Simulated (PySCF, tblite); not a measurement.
# C4H4O: changes of charge, part 3 of 3

tblite 0.8.0 and PySCF 2.14.0. Atoms count from 0.

## 18. Harmonic vibrations with GFN2-xTB

The job: settings as JSON, then the geometry in Å.

```
{"job": {"kind": "ir", "xc": "GFN2-xTB", "basis": "xTB"}, "charge": -1, "multiplicity": 2}
C     -1.523556     0.439721    -0.483232
C     -0.444280     0.255208     0.302941
C      0.797248    -0.307659    -0.074917
C      1.827220    -0.447541     0.803773
O      2.995805    -0.889122     0.772403
H     -1.522569     0.155026    -1.525853
H     -2.440121     0.878844    -0.113372
H     -0.519319     0.568297     1.343947
H      0.887644    -0.629768    -1.127420
```

Log:

```text
mode    cm-1     km/mol
  1     151.8      2.67
  2     199.0      2.92
  3     321.7      1.52
  4     437.8      6.82
  5     489.3      6.92
  6     631.0      2.57
  7     644.6     34.49
  8     687.5      2.41
  9     943.0      2.50
 10     993.3      5.35
 11    1187.0      3.70
 12    1233.4     31.05
 13    1264.5      3.88
 14    1333.6     44.40
 15    1456.4     56.35
 16    1634.0    571.04
 17    1735.5    925.14
 18    2696.9    236.14
 19    2957.8    129.19
 20    3031.5    183.36
 21    3049.0    153.47
ZPE 161.966  H(298)-E 178.840  G(298)-E 86.878 kJ/mol  S 308.44 J/(mol K)
```

Which atoms move in the most intense modes:

| cm⁻¹ | km/mol | atoms |
| --- | --- | --- |
| 1334 | 44.4 | C2 27 %, H5 15 %, H7 15 %, C0 11 % |
| 1456 | 56.4 | H6 39 %, H5 28 %, C2 12 %, C1 11 % |
| 1634 | 571.0 | C1 49 %, C0 30 % |
| 1736 | 925.1 | C3 64 %, O4 23 % |
| 2697 | 236.1 | H8 94 % |
| 2958 | 129.2 | H7 91 % |
| 3032 | 183.4 | H6 90 % |
| 3049 | 153.5 | H5 92 % |

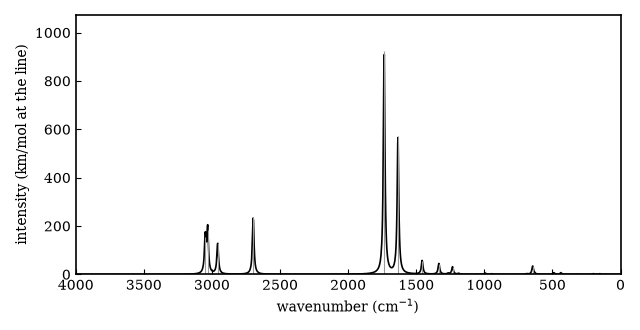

The infrared spectrum from these modes, unscaled. Lines are broadened to a width of 14 cm⁻¹ (Lorentzian).

## 19. Relaxing the molecule at PBE0-D3(BJ)/ma-def2-SVP

This step treats C₄H₄O− (doublet), labelled `[CH2][CH-]C=C=O` (the label fixes atoms and charge, not where charge and spin sit).

Settings changed since step 18:

```diff
@@ -1,2 +1,2 @@
-{"job": {"kind": "ir", "xc": "GFN2-xTB", "basis": "xTB"}, "charge": -1, "multiplicity": 2}
+{"job": {"xc": "PBE0", "basis": "ma-def2-SVP", "d3": "d3bj", "grid": 1, "kind": "geom"}, "charge": -1, "multiplicity": 2}
 C     -1.523556     0.439721    -0.483232
```

Log:

```text
step   0  E = -229.58809691  max force = 0.049156
step   1  E = -229.58732919  max force = 0.019311
step   2  E = -229.58931908  max force = 0.016294
step   3  E = -229.59064116  max force = 0.006810
step   4  E = -229.59068949  max force = 0.004262
step   5  E = -229.59078800  max force = 0.001711
step   6  E = -229.59079112  max force = 0.001240
step   7  E = -229.59082029  max force = 0.000285
step   8  E = -229.59082031  max force = 0.000109
optimisation converged
```

It took 72 s on 1 thread of Arm Neoverse N1, shared host; peak memory 0.44 GiB.

Relaxation path: (the energy doesn't fall at every step)

| step | energy from step 0 (eV) | largest force component (eV/Å) |
| --- | --- | --- |
| 0 | 0.0000 | 2.5277 |
| 1 | 0.0209 | 0.9930 |
| 2 | -0.0333 | 0.8379 |
| 3 | -0.0692 | 0.3502 |
| 4 | -0.0705 | 0.2192 |
| 5 | -0.0732 | 0.0880 |
| 6 | -0.0733 | 0.0638 |
| 7 | -0.0741 | 0.0147 |
| 8 | -0.0741 | 0.0056 |

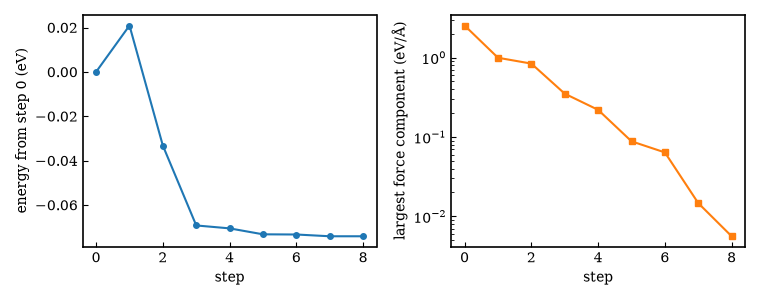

Energy and largest force along the relaxation.

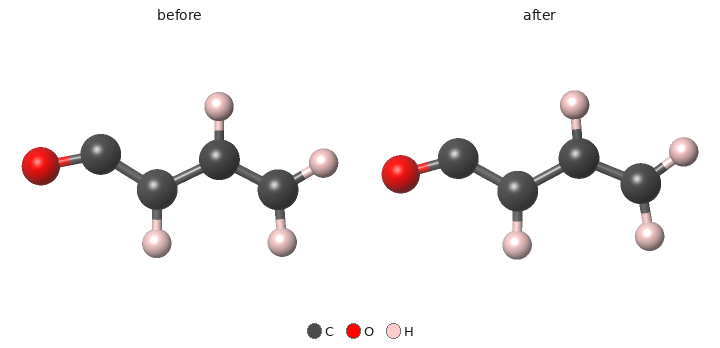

The geometry before (left) and after (right).

Distances of close pairs at the start and the end, largest changes first:

| bond | before (Å) | after (Å) | change (Å) |
| --- | --- | --- | --- |
| C3–O4 | 1.250 | 1.221 | -0.028 |
| C2–C3 | 1.361 | 1.388 | +0.027 |
| C0–C1 | 1.348 | 1.365 | +0.017 |
| C0–H5 | 1.081 | 1.096 | +0.015 |
| C0–H6 | 1.082 | 1.094 | +0.012 |
| C1–H7 | 1.090 | 1.101 | +0.011 |
| C1–C2 | 1.415 | 1.425 | +0.010 |
| C2–H8 | 1.104 | 1.105 | +0.001 |

The end geometry stands in the next job.

| at the end point | value |
| --- | --- |
| point group (found at 0.08 Å tolerance) | Cs |
| rotational constants (GHz, main isotopes) | 49.150, 2.248, 2.150 |
| ⟨S²⟩ | 0.756 |

## 20. Harmonic vibrations (C4H4O− (doublet), [CH2][CH-]C=C=O): PBE0-D3(BJ)/ma-def2-SVP

The job: settings as JSON, then the geometry in Å.

```
{"job": {"xc": "PBE0", "basis": "ma-def2-SVP", "d3": "d3bj", "grid": 2, "kind": "hessian"}, "charge": -1, "multiplicity": 2}
C     -1.575575     0.485085    -0.394336
C     -0.428410     0.252087     0.307486
C      0.799401    -0.322665    -0.130592
C      1.889784    -0.500745     0.709786
O      3.018114    -0.953933     0.594589
H     -1.664601     0.227375    -1.456027
H     -2.448928     0.938704     0.083241
H     -0.427160     0.541566     1.369270
H      0.894353    -0.644583    -1.183366
```

Log:

```text
coarse grid: 7912 points
cycle   1  E = -229.4298100770  dE =  5.342e-01  |g| = 4.959e-01  |ddm| = 2.847e+00
cycle   2  E = -229.0806477685  dE =  3.492e-01  |g| = 1.038e+00  |ddm| = 2.279e+01
cycle   3  E = -229.5337734146  dE = -4.531e-01  |g| = 1.751e-01  |ddm| = 2.129e+01
cycle   4  E = -229.5492315782  dE = -1.546e-02  |g| = 5.031e-02  |ddm| = 4.927e-01
cycle   5  E = -229.5504754295  dE = -1.244e-03  |g| = 1.956e-02  |ddm| = 3.535e-01
cycle   6  E = -229.5506825562  dE = -2.071e-04  |g| = 4.265e-03  |ddm| = 8.365e-02
cycle   7  E = -229.5506986130  dE = -1.606e-05  |g| = 2.225e-03  |ddm| = 7.562e-02
cycle   8  E = -229.5507025512  dE = -3.938e-06  |g| = 1.328e-03  |ddm| = 8.730e-03
final grid: 77528 points
cycle   9  E = -229.5908171849  dE = -3.430e-06  |g| = 6.919e-03  |ddm| = 1.333e-01
cycle  10  E = -229.5907504142  dE =  6.677e-05  |g| = 1.416e-02  |ddm| = 3.430e-02
cycle  11  E = -229.5908393956  dE = -8.898e-05  |g| = 1.244e-03  |ddm| = 4.684e-02
cycle  12  E = -229.5908401959  dE = -8.003e-07  |g| = 2.814e-04  |ddm| = 3.699e-03
cycle  13  E = -229.5908403006  dE = -1.047e-07  |g| = 2.299e-04  |ddm| = 1.503e-03
cycle  14  E = -229.5908403998  dE = -9.922e-08  |g| = 9.061e-05  |ddm| = 2.536e-03
cycle  15  E = -229.5908404281  dE = -2.826e-08  |g| = 3.698e-05  |ddm| = 9.247e-04
cycle  16  E = -229.5908404311  dE = -3.030e-09  |g| = 2.471e-05  |ddm| = 4.156e-04
cycle  17  E = -229.5908404323  dE = -1.240e-09  |g| = 7.508e-06  |ddm| = 3.029e-04
cycle  18  E = -229.5908404325  dE = -1.700e-10  |g| = 2.002e-06  |ddm| = 6.106e-05
cycle  19  E = -229.5908404325  dE = -8.129e-12  |g| = 7.853e-07  |ddm| = 3.190e-05
converged SCF energy = -229.5908404325

mode    cm-1
  1     154.7
  2     216.6
  3     386.7
  4     466.1
  5     522.5
  6     626.0
  7     693.2
  8     759.5
  9     937.5
 10    1012.3
 11    1158.8
 12    1219.5
 13    1262.5
 14    1316.4
 15    1455.1
 16    1644.8
 17    1798.3
 18    3049.7
 19    3117.2
 20    3137.1
 21    3229.5
ZPE 168.457  H(298)-E 184.817  G(298)-E 93.776 kJ/mol  S 305.35 J/(mol K)
```

It took 6.7 min on 1 thread of Arm Neoverse N1, shared host; peak memory 1.8 GiB.

Zero-point energy 168.46 kJ/mol (xTB gave 161.97).

## 21. Single point (C₄H₄O): wB97X-D3(BJ)/ma-def2-TZVP

Geometry: PBE0-D3(BJ)/ma-def2-SVP, that of another charge or spin state.

Settings changed since step 20:

```diff
@@ -1,2 +1,2 @@
-{"job": {"xc": "PBE0", "basis": "ma-def2-SVP", "d3": "d3bj", "grid": 2, "kind": "hessian"}, "charge": -1, "multiplicity": 2}
+{"job": {"kind": "sp", "xc": "wB97X", "basis": "ma-def2-TZVP", "d3": "d3bj", "grid": 2}, "charge": 0, "multiplicity": 1}
 C     -1.575575     0.485085    -0.394336
```

Log:

```text
coarse grid: 7912 points
cycle   1  E = -229.9800921857  dE =  7.557e-01  |g| = 7.823e-01  |ddm| = 2.443e+00
cycle   2  E = -229.7801733637  dE =  1.999e-01  |g| = 1.384e+00  |ddm| = 1.134e+00
cycle   3  E = -230.1216178736  dE = -3.414e-01  |g| = 1.128e-01  |ddm| = 6.242e-01
cycle   4  E = -230.1243178233  dE = -2.700e-03  |g| = 6.056e-02  |ddm| = 1.306e-01
cycle   5  E = -230.1253406448  dE = -1.023e-03  |g| = 1.323e-02  |ddm| = 6.373e-02
cycle   6  E = -230.1254496903  dE = -1.090e-04  |g| = 5.164e-03  |ddm| = 3.244e-02
cycle   7  E = -230.1254714620  dE = -2.177e-05  |g| = 2.526e-03  |ddm| = 1.283e-02
cycle   8  E = -230.1254758068  dE = -4.345e-06  |g| = 7.893e-04  |ddm| = 5.808e-03
final grid: 77528 points
cycle   9  E = -230.1157124828  dE = -2.538e-05  |g| = 5.363e-03  |ddm| = 4.981e-02
cycle  10  E = -230.1157054953  dE =  6.987e-06  |g| = 8.313e-03  |ddm| = 6.813e-03
cycle  11  E = -230.1157175524  dE = -1.206e-05  |g| = 4.110e-04  |ddm| = 3.820e-03
cycle  12  E = -230.1157175830  dE = -3.055e-08  |g| = 1.873e-04  |ddm| = 5.682e-04
cycle  13  E = -230.1157175929  dE = -9.881e-09  |g| = 4.094e-05  |ddm| = 2.043e-04
converged SCF energy = -230.1157175929
```

Run time: 13 s. Hardware: 1 thread of Arm Neoverse N1, shared host; peak memory 0.64 GiB.

## 22. Single point (C4H4O− (doublet), [CH2][CH-]C=C=O): wB97X-D3(BJ)/ma-def2-TZVP

Geometry: PBE0-D3(BJ)/ma-def2-SVP.

Settings changed since step 21:

```diff
@@ -1,2 +1,2 @@
-{"job": {"kind": "sp", "xc": "wB97X", "basis": "ma-def2-TZVP", "d3": "d3bj", "grid": 2}, "charge": 0, "multiplicity": 1}
+{"job": {"kind": "sp", "xc": "wB97X", "basis": "ma-def2-TZVP", "d3": "d3bj", "grid": 2}, "charge": -1, "multiplicity": 2}
 C     -1.575575     0.485085    -0.394336
```

Log:

```text
final grid: 77528 points
cycle   1  E = -230.1343658607  dE = -2.037e-02  |g| = 3.025e-01  |ddm| = 1.837e+01
cycle   2  E = -230.1363381388  dE = -1.972e-03  |g| = 3.132e-01  |ddm| = 1.760e+01
cycle   3  E = -230.1789346118  dE = -4.260e-02  |g| = 3.912e-02  |ddm| = 1.965e+00
cycle   4  E = -230.1798226456  dE = -8.880e-04  |g| = 1.589e-02  |ddm| = 1.173e+00
cycle   5  E = -230.1802113587  dE = -3.887e-04  |g| = 7.832e-03  |ddm| = 1.550e+00
cycle   6  E = -230.1803617834  dE = -1.504e-04  |g| = 3.161e-03  |ddm| = 9.553e-01
cycle   7  E = -230.1804074962  dE = -4.571e-05  |g| = 1.083e-03  |ddm| = 6.315e-01
cycle   8  E = -230.1804117108  dE = -4.215e-06  |g| = 6.685e-04  |ddm| = 9.231e-02
cycle   9  E = -230.1804129476  dE = -1.237e-06  |g| = 3.484e-04  |ddm| = 3.176e-02
cycle  10  E = -230.1804135045  dE = -5.570e-07  |g| = 2.086e-04  |ddm| = 1.435e-02
cycle  11  E = -230.1804137475  dE = -2.429e-07  |g| = 1.480e-04  |ddm| = 7.006e-03
cycle  12  E = -230.1804138661  dE = -1.186e-07  |g| = 8.411e-05  |ddm| = 6.180e-03
cycle  13  E = -230.1804139141  dE = -4.798e-08  |g| = 4.097e-05  |ddm| = 2.800e-03
cycle  14  E = -230.1804139251  dE = -1.100e-08  |g| = 2.540e-05  |ddm| = 1.865e-03
cycle  15  E = -230.1804139261  dE = -1.056e-09  |g| = 1.231e-05  |ddm| = 5.089e-04
converged SCF energy = -230.1804139261
```

It took 38 s on 1 thread of Arm Neoverse N1, shared host; peak memory 0.75 GiB.

## 23. Single point (C₄H₄O− (doublet), [CH2][CH-]C=C=O): wB97X-D3(BJ)/ma-def2-TZVP in dichloromethane

Geometry: PBE0-D3(BJ)/ma-def2-SVP.

Settings changed since step 22:

```diff
@@ -1,2 +1,2 @@
-{"job": {"kind": "sp", "xc": "wB97X", "basis": "ma-def2-TZVP", "d3": "d3bj", "grid": 2}, "charge": -1, "multiplicity": 2}
+{"job": {"kind": "sp", "xc": "wB97X", "basis": "ma-def2-TZVP", "d3": "d3bj", "grid": 2, "solvent": "dichloromethane"}, "charge": -1, "multiplicity": 2}
 C     -1.575575     0.485085    -0.394336
```

Log:

```text
final grid: 77528 points
cycle   1  E = -230.2584749364  dE = -1.653e-03  |g| = 1.821e-02  |ddm| = 1.984e+00
cycle   2  E = -230.2587253518  dE = -2.504e-04  |g| = 1.218e-02  |ddm| = 4.924e-01
cycle   3  E = -230.2588107873  dE = -8.544e-05  |g| = 5.059e-03  |ddm| = 1.205e-01
cycle   4  E = -230.2588395020  dE = -2.871e-05  |g| = 2.471e-03  |ddm| = 1.245e-01
cycle   5  E = -230.2588484537  dE = -8.952e-06  |g| = 8.159e-04  |ddm| = 6.436e-02
cycle   6  E = -230.2588496279  dE = -1.174e-06  |g| = 4.480e-04  |ddm| = 5.763e-03
cycle   7  E = -230.2588499975  dE = -3.696e-07  |g| = 9.483e-05  |ddm| = 1.096e-02
cycle   8  E = -230.2588500288  dE = -3.136e-08  |g| = 5.762e-05  |ddm| = 4.093e-03
cycle   9  E = -230.2588500395  dE = -1.072e-08  |g| = 3.825e-05  |ddm| = 1.197e-03
cycle  10  E = -230.2588500478  dE = -8.280e-09  |g| = 2.244e-05  |ddm| = 4.527e-04
converged SCF energy = -230.2588500478
```

It took 24 s on 1 thread of Arm Neoverse N1, shared host; peak memory 0.73 GiB.

## 24. Changes of charge: wB97X-D3(BJ)/ma-def2-TZVP

This step combines the energies above: geometries from PBE0-D3(BJ)/ma-def2-SVP, zero-point and thermal terms from PBE0-D3(BJ)/ma-def2-SVP.

The job: settings as JSON, then the geometry in Å.

```
{"job": {"kind": "rx", "dirs": [1, -1], "geom": {"xc": "PBE0", "basis": "ma-def2-SVP", "d3": "d3bj", "grid": 1}, "hess": 1, "level": {"xc": "wB97X", "basis": "ma-def2-TZVP", "d3": "d3bj", "solvents": ["dichloromethane"]}}, "charge": 0, "multiplicity": 1}
C     -1.531242     0.450967    -0.433232
C     -0.425947     0.241913     0.297527
C      0.802001    -0.349565    -0.211517
C      1.886845    -0.549762     0.522053
O      2.842177    -0.729872     1.154419
H     -1.581406     0.181555    -1.491789
H     -2.419601     0.900404     0.013614
H     -0.425832     0.529311     1.354370
H      0.883953    -0.663933    -1.256814
```

Output (the driver's rows laid out field by field):

```text
ionisation and electron attachment, wB97X-D3(BJ)/ma-def2-TZVP // PBE0-D3(BJ)/ma-def2-SVP

row 1
  change                  oxidation
  charge                  1
  multiplicity            2
  vertical_ev             8.5094
  vertical_s2             0.78
  formula                 C4H4O
  smiles                  [CH2]/C=C/C#[O+]
  kept                    yes
  pieces                  1
  point_group             Cs
  adiabatic_electronic_ev 8.285
  adiabatic_ev            8.2883
  free_energy_ev          8.2732
  s2                      0.781
  bonds_moved             1 2 1.455 1.4; 2 3 1.325 1.375; 0 1 1.341 1.387; 3 4 1.16 1.129
  spin_on                 0 C 0.573; 2 C 0.312; 4 O 0.151
  charge_moved            0 C 0.219; 4 O 0.214; 2 C 0.159; 3 C 0.126
  vertical_back_ev        8.0251
  relaxation_parent_ev    0.2599
  relaxation_ion_ev       0.2243
  reorganisation_ev       0.4842
  solution                solvent dichloromethane, absolute_potential_v 6.061, solvation_parent_kj -11.88, solvation_ion_kj -225.33

row 2
  change                  reduction
  charge                  -1
  multiplicity            2
  vertical_ev             -0.7852
  vertical_s2             0.755
  formula                 C4H4O
  smiles                  [CH2][CH-]C=C=O
  kept                    yes
  pieces                  1
  point_group             Cs
  adiabatic_electronic_ev 0.3048
  adiabatic_ev            0.3686
  free_energy_ev          0.3807
  s2                      0.755
  bonds_moved             2 3 1.325 1.388; 3 4 1.16 1.221; 1 2 1.455 1.425; 0 1 1.341 1.365
  spin_on                 3 C 0.635; 4 O 0.313
  charge_moved            3 C -0.377; 4 O -0.236; 0 C -0.164; 8 H -0.103
  vertical_back_ev        1.7605
  relaxation_parent_ev    1.4557
  relaxation_ion_ev       1.09
  reorganisation_ev       2.5457
  solution                solvent dichloromethane, absolute_potential_v 2.3919, solvation_parent_kj -11.88, solvation_ion_kj -205.93
```

Run time: 23 min. Hardware: 1 thread of Arm Neoverse N1, shared host; peak memory 0.73 GiB.

Energy taken up on oxidation, or given off on reduction (eV; adiabatic with zero-point energy):

| change | product | vertical | adiabatic | free energy | reorganisation | ⟨S²⟩ |
| --- | --- | --- | --- | --- | --- | --- |
| oxidation (multiplicity 2) | [CH2]/C=C/C#[O+] | 8.51 | 8.29 | 8.27 | 0.48 | 0.78 |
| reduction (multiplicity 2) | [CH2][CH-]C=C=O | -0.79 | 0.37 | 0.38 | 2.55 | 0.76 |

On oxidation to multiplicity 2 charge changes most on C0 (+0.22 e), O4 (+0.21 e), C2 (+0.16 e); the spin sits on C0 (0.57), C2 (0.31), O4 (0.15); the bond C1–C2 goes from 1.455 to 1.400 Å; the absolute potential is 6.06 V in dichloromethane.

On reduction to multiplicity 2 charge changes most on C3 (-0.38 e), O4 (-0.24 e), C0 (-0.16 e); the spin sits on C3 (0.64), O4 (0.31); the bond C2–C3 goes from 1.325 to 1.388 Å; the absolute potential is 2.39 V in dichloromethane.

## 25. Outcome

The summary covers parts 1 to 3.

| quantity | value |
| --- | --- |
| strongest single infrared mode (GFN2-xTB) | 2269 cm⁻¹, 1496 km/mol |
| zero-point energy (GFN2-xTB) | 40.5 kcal/mol |
| point group | Cs |
| rotational constants (main isotopes) | 40.89, 2.36, 2.24 GHz |
| surface potential, least and greatest | -0.71 V and 1.42 V |
| ionisation energy (wB97X-D3(BJ)/ma-def2-TZVP) | vertical 8.51 eV, adiabatic 8.29 eV |
| electron affinity (wB97X-D3(BJ)/ma-def2-TZVP) | vertical -0.79 eV, adiabatic 0.37 eV (unbound at the start geometry) |

No mode is imaginary among the 21: a minimum at this level. The strongest single mode, at 2269 cm⁻¹, moves mainly C3. Unscaled tight-binding wavenumbers are off by several per cent, some by more. Its intensities can rank the bands wrongly. Over 4 steps the energy fell by 0.053 eV; of the close pairs, C2–C3 changed most, 1.300 to 1.325 Å (PBE0/ma-def2-SVP). At wB97X-D3(BJ)/ma-def2-TZVP, relaxation with the zero-point term after oxidation moves the energy taken up from 8.51 eV (vertical) to 8.29 eV (adiabatic, with zero-point energy). At wB97X-D3(BJ)/ma-def2-TZVP, relaxation with the zero-point term after reduction moves the energy given off from -0.79 eV (vertical) to 0.37 eV (adiabatic, with zero-point energy).
